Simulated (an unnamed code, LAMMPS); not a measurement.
# A ladder of settings on aqueous Li+ and HSO4-, 4.9 mol of salt per kg of water at 330 K (163 atoms), part 3 of 4

One fixed geometry of aqueous Li+ and HSO4-, 4.9 mol of salt per kg of water at 330 K (163 atoms) is solved on a ladder of settings. A setting counts as converged where the r.m.s. difference of forces stays under 1 % of the r.m.s. force.

unnamed code; Kohn-Sham DFT, PBE+D4, PAW (set soft_2), plane waves.

The cell: 61 O, 4 S, 94 H and 4 Li. The network of contacts between molecules at the start is that of the classical potential that made the cell. The concentration wasn't checked against solubility and may exceed it. The density was typed from a rule of thumb and may lie off the real one at this temperature. Only the Γ point is sampled in the main run, in a cell whose shortest periodic width is 12 Å.

So far. Step 8 (K-mesh 2×2×2): Forces differ from the reference by 0.93 meV/Å r.m.s., 0.12 % of their size, well within a tolerance of 1 %; the energy by +0.16 meV/atom. It took 68 s and 9 cycles; the reference's time can't be set against it, since the two runs asked for unlike analyses. Step 9 (Norm-conserving potentials (1240 eV)): Forces differ from the reference by 22 meV/Å r.m.s., 2.9 % of their size; the pressure by -0.16 GPa and the gap by -0.013 eV.

## 10. Accuracy high

The program's preset is set to high. The cutoff stays at 420 eV, so this doesn't test the plane-wave basis.

This step: Kohn-Sham DFT, PBE+D4, PAW (set soft_2), plane waves (unnamed code).

input.yaml

```yaml
crystal:
  lattice:
    - [11.65383, 0.0, 0.0]
    - [0.0, 11.65383, 0.0]
    - [0.0, 0.0, 11.65383]
  atoms:
    [... the 163 atom lines of step 3 ...]
kpoints:
  mp_grid: { grid: [1, 1, 1] }
hamiltonian:
  xc: pbe
  dispersion: d4
scf:
  occupations: { method: fixed }
output:
  forces: true
  stress: true
  populations: true
  dos:
    method: { smearing: { sigma: 0.08 } }
    de: 0.1
    projected: { site_lists: { H: [H], Li: [Li], O: [O], S: [S] } }
  eigenvalues: true
accuracy: high
```

Launch:

```bash
> dft run input.yaml --threads 8 --pin off --max-ram 15872MiB --backend cpu --events-out ev --progress --plain --runs-dir out
```

Numbers of over 12 decimals in the logs are rounded to 6 here.

Log:

```text
[...]
Crystal: 163 atoms, lattice volume = 1582.727 Å³
Basis set: ecut = 420 eV, 31103 PW (Γ), exchange–correlation on 180×180×180 points (8 copies of the dense FFT grid, shifted against one another)
Bands: 411, of which v1, the nominal top of the filled ones, is band 248 counted from 1 (247 counted from 0)
Symmetry: 1 space group operations
[...]
k-points: 1
[...]
SCF iter   1: F=—  HF=-40556.278230 eV  |F-HF|=—  |Δ(HF+E_count)|=         —  Δρ=3.50e-3  dr2=2.50e-1  ethr=1.77e-3  ⟨swp⟩=4.0  Hψ=1578  notcnv=0  defer=159
[...]
SCF iter  11: F=—  HF=-40556.114708 eV  |F-HF|=—  |Δ(HF+E_count)|=   1.25e-9  Δρ=5.08e-7  dr2=3.14e-9  ethr=3.96e-12  ⟨swp⟩=3.0  Hψ=509  notcnv=0
SCF iter  12: F=-40556.114708 eV  HF=-40556.114708 eV  |F-HF|=1.89e-10  |Δ(HF+E_count)|=  2.04e-10  Δρ=1.34e-7  dr2=2.58e-10  ethr=1.00e-12  ⟨swp⟩=4.0  Hψ=1036  notcnv=0
[...]
SCF 1 converged in 12 iterations: F = -40556.114708 eV  dr2 = 2.58e-10
[...]
SCF converged after 12 iterations
Free energy (F): -40556.114708 eV
[...]
Internal energy: -40556.114708 eV  (E = F + TS)
E sigma→0 (E₀):  -40556.114708 eV
Fermi energy:    -0.782741 eV
[...]
Σ components = -40556.114708   (vs F -40556.114708, Δ=0.00e0)
--- Forces (eV/Å), atoms counted from 1 ---
  atom   1  O     -0.21081669    -1.29082913     3.05311721
  atom   2  S      1.39993854     1.45946313    -3.21762149
  atom   3  O      0.30421478    -0.29701861    -0.35649180
  atom   4  O     -0.56272281    -0.89157044     0.02898483
[...]
atom 163  Li     0.79702285    -0.18152800    -0.33951461
  max |Σ_I F_I| component: 1.15e-5 eV/Å
--- Stress (GPa, compression-positive) ---
        0.726641      -0.500888       0.163305
       -0.500887       0.358517      -0.403540
        0.163306      -0.403541       0.212160
  P = ⅓ Tr σ = 0.4324 GPa (4.324 kbar)
--- Band table (eV) ---
[...]
--- Löwdin populations: 163 sites ---
  site symbol       q [e]
     0      O      6.6153
     1      S      3.4760
     2      O      6.7453
[...]
162     Li      2.2396
  spilling = 0.012953 (of n_electrons = 496.000000)
```

Elapsed: 11 s, on 8 threads of Intel Xeon Platinum 8488C (Sapphire Rapids), shared host; peak memory 2.4 GiB.

Forces differ from the reference by 0.011 meV/Å r.m.s., 0.0014 % of their size, well within a tolerance of 1 %.

## 11. Functional PBEsol+D4

PBEsol restores the gradient expansion of exchange for slowly varying densities and usually gives shorter bonds in solids than PBE. Besides, the parameters of the dispersion term change with the functional.

This step: Kohn-Sham DFT, PBEsol+D4, PAW (set soft_2), plane waves (unnamed code).

input.yaml, the sections that differ from step 10:

```yaml
hamiltonian:
  xc: pbesol
  dispersion: d4
output:
  forces: true
  stress: true
  populations: true
  dos:
    method: { smearing: { sigma: 0.15 } }
    de: 0.1
    projected: { site_lists: { H: [H], Li: [Li], O: [O], S: [S] } }
  eigenvalues: true
# crystal, kpoints, scf: as in step 10
# accuracy: removed
```

Log:

```text
[...]
Crystal: 163 atoms, lattice volume = 1582.727 Å³
Basis set: ecut = 420 eV, 31103 PW (Γ), exchange–correlation on 160×160×160 points (8 copies of the dense FFT grid, shifted against one another)
Bands: 411, of which v1, the nominal top of the filled ones, is band 248 counted from 1 (247 counted from 0)
Symmetry: 1 space group operations
[...]
k-points: 1
[...]
SCF iter   1: F=—  HF=-40059.166124 eV  |F-HF|=—  |Δ(HF+E_count)|=         —  Δρ=7.12e-3  dr2=6.37e-1  ethr=1.77e-3  ⟨swp⟩=4.0  Hψ=1579  notcnv=0  defer=159
[...]
SCF iter   9: F=—  HF=-40058.922033 eV  |F-HF|=—  |Δ(HF+E_count)|=   1.32e-6  Δρ=3.24e-6  dr2=1.62e-7  ethr=1.95e-10  ⟨swp⟩=3.0  Hψ=500  notcnv=0  defer=156
SCF iter  10: F=-40058.922033 eV  HF=-40058.922033 eV  |F-HF|=7.33e-9  |Δ(HF+E_count)|=   1.41e-7  Δρ=1.84e-6  dr2=4.77e-8  ethr=2.02e-11  ⟨swp⟩=17.0  Hψ=3033  notcnv=0
SCF 1 converged in 10 iterations: F = -40058.922033 eV  dr2 = 4.77e-8
[...]
SCF converged after 10 iterations
Free energy (F): -40058.922033 eV
[...]
Internal energy: -40058.922033 eV  (E = F + TS)
E sigma→0 (E₀):  -40058.922033 eV
Fermi energy:    -0.814575 eV
[...]
Σ components = -40058.922033   (vs F -40058.922033, Δ=0.00e0)
--- Forces (eV/Å), atoms counted from 1 ---
  atom   1  O      0.00596012    -0.99810294     2.82502818
  atom   2  S      1.33685676     1.40398937    -3.09537224
  atom   3  O      0.23223089    -0.07683476    -0.22957588
  atom   4  O     -0.70919015    -0.97597518     0.05005140
[...]
atom 163  Li     0.79654850    -0.16660446    -0.34188618
  max |Σ_I F_I| component: 5.65e-5 eV/Å
--- Stress (GPa, compression-positive) ---
        0.032212      -0.475513       0.163330
       -0.475512      -0.359554      -0.350379
        0.163331      -0.350380      -0.464916
  P = ⅓ Tr σ = -0.2641 GPa (-2.641 kbar)
--- Band table (eV) ---
[...]
--- Löwdin populations: 163 sites ---
  site symbol       q [e]
     0      O      6.6113
     1      S      3.4911
     2      O      6.7373
[...]
162     Li      2.2445
  spilling = 0.012927 (of n_electrons = 496.000000)
```

Run time: 9.5 s. Hardware: 8 threads; peak memory 2.2 GiB; 69 s of CPU time.

Forces differ from the reference by 120 meV/Å r.m.s., 16 % of their size; the pressure by -0.70 GPa and the gap by -0.034 eV.

## 12. A changed input

The input is spoilt on purpose; the run shows how that looks.

This step: Kohn-Sham DFT, PBE+D4, PAW (set soft_2), localised support functions (low) (unnamed code).

input.yaml, the sections that differ from step 11:

```yaml
hamiltonian:
  xc: pbe
  dispersion: d4
scf:
  occupations: { method: tetrahedron }
  eigensolver: { kind: { support_functions: { accuracy: low } } }
  max_iter: 50
output:
  forces: true
# crystal, kpoints: as in step 11
```

Log:

```text
Error: scf.eigensolver.kind.support_functions with scf.occupations.method: tetrahedron|tetrahedron_uncorrected — tetrahedra are not implemented on support functions; set another scf.occupations.method, or use scf.eigensolver.kind: auto
```

Elapsed: 0.02 s, on 8 threads; peak memory 0.045 GiB.

The run ended with an error.

The program's message: “Error: scf.eigensolver.kind.support_functions with scf.occupations.method: tetrahedron|tetrahedron_uncorrected — tetrahedra are not implemented on support functions; set another scf.occupations.method …”

The fault in the input: tetrahedra on support functions (support_functions.accuracy = "low" and scf.occupations.method = "tetrahedron"). The fix is to go back to the occupations of the reference.

## 13. The ladder side by side

Each row is set against the plane-wave reference (Kohn-Sham DFT, PBE+D4, PAW (set soft_2), plane waves; r.m.s. force component 0.771 eV/Å). Energies are set beside the reference only for runs with its functional, potentials and electron count. The program adds a Pulay correction for the finite basis to its stress, so pressure follows the cutoff otherwise than in a code without one. Times are for 8 threads of Intel Xeon Platinum 8488C (Sapphire Rapids), shared host. The reference's time includes ELF and grids, which some other runs skip.

| run | Δ force, r.m.s. (meV/Å) | share of r.m.s. force (%) | Δ energy (meV/atom) | Δ pressure (GPa) | Δ gap (eV) | cycles | time | host memory (GiB) |
| --- | --- | --- | --- | --- | --- | --- | --- | --- |
| reference | - | - | - | - | - | 9 | 10 s | 2.2 |
| cutoff 600 eV | 7.93 | 1.03 | -4.42 | -0.0539 | 7.0e-4 | 9 | 14 s | 3.4 |
| support functions medium | 11.8 | 1.53 | -5.67 | -0.078 | -1.0e-4 | 13 | 76 s | 3.8 |
| functional PBE0+D4 ‡ | 388 | 50.4 | - | -3.04 | 2.65 | 17 | 1.9 min | 5.3 |
| functional revPBE+D4 ‡ | 64.0 | 8.31 | - | 0.251 | 0.225 | 9 | 9.6 s | 2.2 |
| k-mesh 2×2×2 | 0.927 | 0.120 | 0.159 | -0.0047 | 0.0012 | 9 | 68 s | 12 |
| norm-conserving potentials (1240 eV) | 22.3 | 2.89 | - | -0.162 | -0.0132 | 12 | 38 s | 7.9 |
| accuracy high | 0.011 | 0.0014 | 0 | 0 | 0 | 12 | 11 s | 2.4 |
| functional PBEsol+D4 | 120 | 15.6 | - | -0.697 | -0.0342 | 10 | 9.5 s | 2.2 |

‡ The program warns that the dispersion model switches parameters near this geometry, so part of these differences may be an artefact.

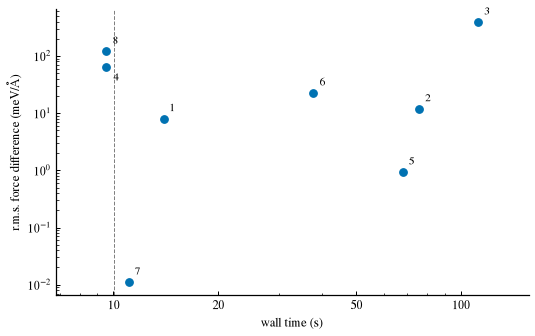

Force difference from the reference against wall time; the dashed line marks the reference's time. Points: 1 cutoff 600 eV; 2 support functions medium; 3 functional PBE0+D4; 4 functional revPBE+D4; 5 k-mesh 2×2×2; 6 norm-conserving potentials (1240 eV); 7 accuracy high; 8 functional PBEsol+D4.

## 14. What the reference run shows

The comparisons rest on this run, so its electronic structure is set out here.

Neighbours are counted within 1.21 Å (H-O), 2.58 Å (O-Li), 2.02 Å (O-S).

Length of the force by element and coordination:

| element | coordination | atoms | mean length of the force (eV/Å) | spread | least | most |
| --- | --- | --- | --- | --- | --- | --- |
| H | all | 94 | 1.03 | 0.354 | 0.409 | 2.58 |
| Li | all | 4 | 0.820 | 0.277 | 0.359 | 1.10 |
| O | all | 61 | 1.09 | 0.864 | 0.189 | 4.19 |
| O | 1 | 6 | 2.21 | 1.20 | 0.555 | 4.19 |
| O | 2 | 45 | 1.03 | 0.773 | 0.189 | 3.32 |
| O | 3 | 10 | 0.677 | 0.258 | 0.390 | 1.34 |
| S | all | 4 | 3.73 | 0.708 | 2.61 | 4.57 |

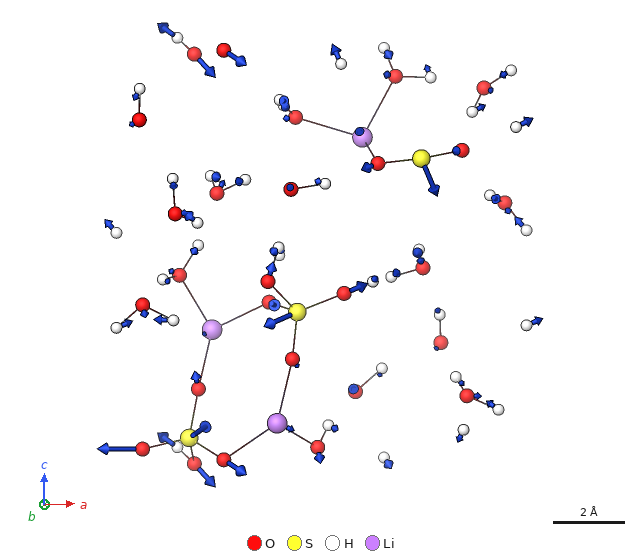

Forces as arrows; the longest in the cell is 4.57 eV/Å. Drawn is a slice 4 Å thick, seen along the normal of the ac plane. Bonds to atoms that aren't drawn are left out.

Löwdin charges by element and coordination (they lack the spilled electrons, 0.039 e an atom on average):

| element | coordination | atoms | mean charge (e) | spread | least | most |
| --- | --- | --- | --- | --- | --- | --- |
| H | all | 94 | 0.388 | 0.0133 | 0.360 | 0.446 |
| Li | all | 4 | 0.768 | 0.0048 | 0.760 | 0.773 |
| O | all | 61 | -0.709 | 0.0428 | -0.818 | -0.615 |
| O | 1 | 6 | -0.730 | 0.0119 | -0.745 | -0.713 |
| O | 2 | 45 | -0.700 | 0.0459 | -0.818 | -0.615 |
| O | 3 | 10 | -0.735 | 0.0182 | -0.762 | -0.701 |
| S | all | 4 | 2.54 | 0.0159 | 2.52 | 2.56 |

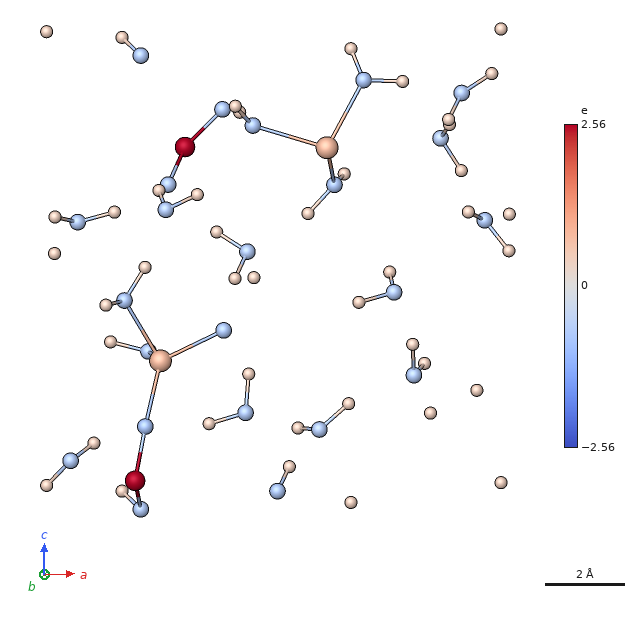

Atoms coloured by Löwdin charge. Drawn is a slice 4 Å thick, seen along the normal of the ac plane. Bonds to atoms that aren't drawn are left out.

States in the cell by windows of 1 eV, zero at the Fermi level; the larger projections on atomic orbitals stand beside the total:

| from (eV) | to (eV) | total | O p | H s | O s |
| --- | --- | --- | --- | --- | --- |
| -18 | -17 | 3.2 | 0.1 | 0.7 | 2.4 |
| -17 | -13 | 0.0 | 0.0 | 0.0 | 0.0 |
| -13 | -12 | 0.1 | 0.0 | 0.0 | 0.0 |
| -12 | -11 | 1.9 | 1.0 | 0.2 | 0.3 |
| -11 | -10 | 5.4 | 2.6 | 0.6 | 1.3 |
| -10 | -9 | 4.7 | 2.8 | 0.7 | 0.5 |
| -9 | -8 | 15.7 | 10.2 | 3.3 | 0.9 |
| -8 | -7 | 48.8 | 33.1 | 12.1 | 1.7 |
| -7 | -6 | 45.2 | 31.3 | 10.3 | 1.8 |
| -6 | -5 | 10.4 | 8.1 | 0.9 | 0.9 |
| -5 | -4 | 37.1 | 30.7 | 2.6 | 2.7 |
| -4 | -3 | 54.0 | 46.6 | 2.5 | 3.4 |
| -3 | -2 | 41.3 | 37.9 | 0.9 | 1.8 |
| -2 | -1 | 78.0 | 76.4 | 0.4 | 0.4 |
| -1 | 0 | 22.4 | 22.0 | 0.1 | 0.1 |
| 0 | 1 | 1.0 | 1.0 | 0.0 | 0.0 |
| 1 | 3 | 0.0 | 0.0 | 0.0 | 0.0 |
| 3 | 4 | 1.7 | 0.1 | 0.9 | 0.4 |
| 4 | 5 | 1.2 | 0.1 | 0.7 | 0.2 |

With fixed occupations the program's Fermi level is the highest filled level; weight inside the gap is the broadening of levels at its edges.

Between -26 and -18 eV lie 119 more states.

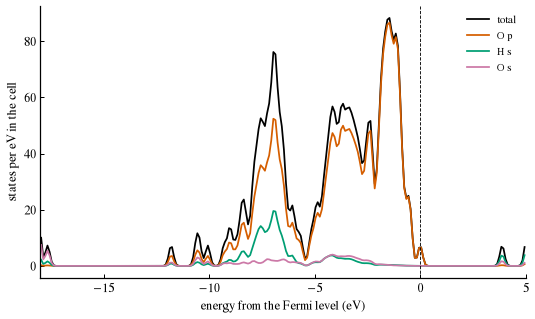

Total and projected density of states, with the broadening of the input.

The levels nearest the highest filled one (over half full), pooled over k-points and spins:

| level less the highest filled one (eV) | occupation |
| --- | --- |
| -0.749 | 2 |
| -0.643 | 2 |
| -0.565 | 2 |
| -0.492 | 2 |
| -0.447 | 2 |
| 0 | 2 |
| 3.88 | 0 |
| 5.03 | 0 |
| 5.15 | 0 |
| 5.32 | 0 |
| 5.41 | 0 |
| 5.57 | 0 |

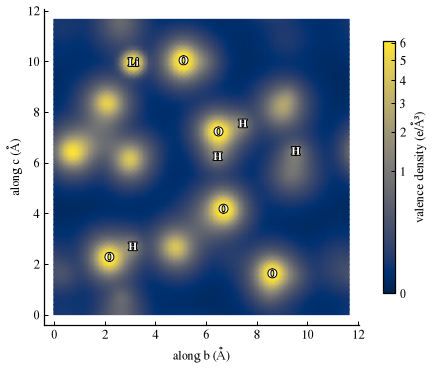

Valence density in the bc plane at fractional x = 0.229, with atoms of O and H and Li within 0.2 Å of it. It is the smooth field of the valence electrons, not physical close to the nuclei. The map starts off the cell's origin, so that atoms lie inside it. The colour scale is stretched toward low values.

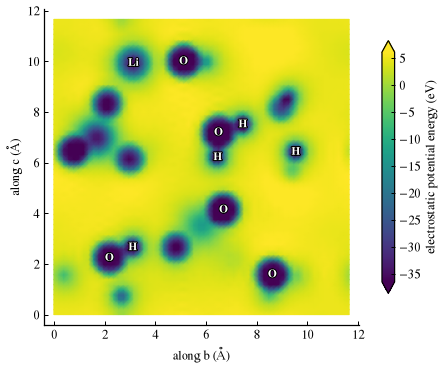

Electrostatic potential energy in the bc plane at fractional x = 0.229, with atoms of O and H and Li within 0.2 Å of it. With pseudopotentials it is smooth inside the atoms' cores, unlike the true potential. The map starts off the cell's origin, so that atoms lie inside it.

Mean Löwdin charges: H +0.39, Li +0.77, O -0.71, S +2.54 e (they miss 1.3 % of the electrons, so they add up to more than the cell's charge). The largest share in the top eV of filled states is O p (99 % of the projected weight), and in the lowest eV of empty states H s (58 % of the projected weight).

(Part 3 of 4 ends here.)

[Logs are printed without paths, hosts, clocks, repeated set-up lines and the standing remarks that a program may print on its own settings, such as how far it seeks lower states.]

[Hosts, paths, dates, database ids (printed as entryN), source tags and the programs' standing remarks are cut or masked in the printed files.]
